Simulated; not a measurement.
```yaml
atoms:
  - { symbol: W, position_ang: [0.0232, 0.1047, -0.1019] }
  - { symbol: O, position_ang: [0.1129, -0.1435, 1.8049] }
  - { symbol: H, position_ang: [-0.6822, -0.4320, 2.2996] }
  - { symbol: Cl, position_ang: [2.2462, -0.3607, -0.2004] }
  - { symbol: Cl, position_ang: [-0.3172, 2.3090, -0.8082] }
  - { symbol: F, position_ang: [-1.8446, 0.0711, 0.2636] }
  - { symbol: H, position_ang: [-0.3446, -1.5660, -0.1150] }
  - { symbol: Cl, position_ang: [-0.2923, -0.5016, -2.3373] }
  - { symbol: Br, position_ang: [2.0291, 2.5120, 2.0149] }
  - { symbol: H, position_ang: [1.4938, 1.3058, 2.7385] }
```

Core potentials replace the inner electrons of W; not at a stationary point (largest force 1.4 eV/Å).

Level of theory: RKS PBE/def2-SVP.

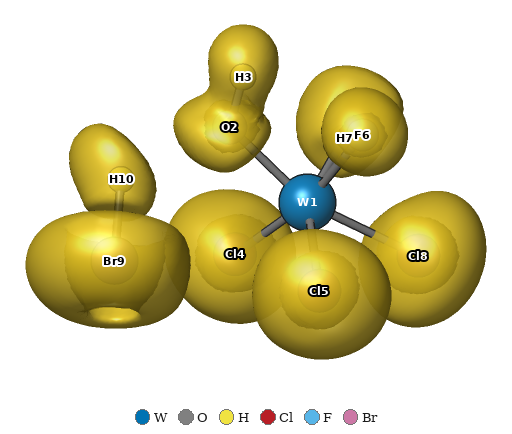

Cl3FH2OW···HBr. Isosurface of the ELF at 0.75 (yellow), seen at a tilt. Only the valence region is drawn (cores and ρ < 0.01 e/Å³ removed).

Q: What do the ELF domains correspond to?

A: The ELF exceeds this value in two regions around hydrogen nuclei, one ring or bowl of non-bonding electrons around Br, three regions wrapped around Cl (the valence shell of each), one region wrapped around F (its valence shell) and one joined region spread over several atoms (H, O), in which their bonds and any lone pairs are merged.

Values along some short contacts:
O2···H10 (2.21 Å): the ELF dips to about 0.10 between them. W–F (1.90 Å): the ELF peaks at about 0.85 in the valence shell of F, 0.5 Å from its nucleus, and drops to about 0.20 between the two atoms.

The PBE/def2-SVP relaxation behind this (10 atoms in its input) took 63 s of wall time on 4 threads of Arm Neoverse V1, with a peak memory of 0.46 GiB. Command: `dft run input.yaml --threads 4 --pin off --max-ram 5120MiB --backend cpu --events-out ev --progress --plain --runs-dir out`. The host was shared, and the program was a development build.
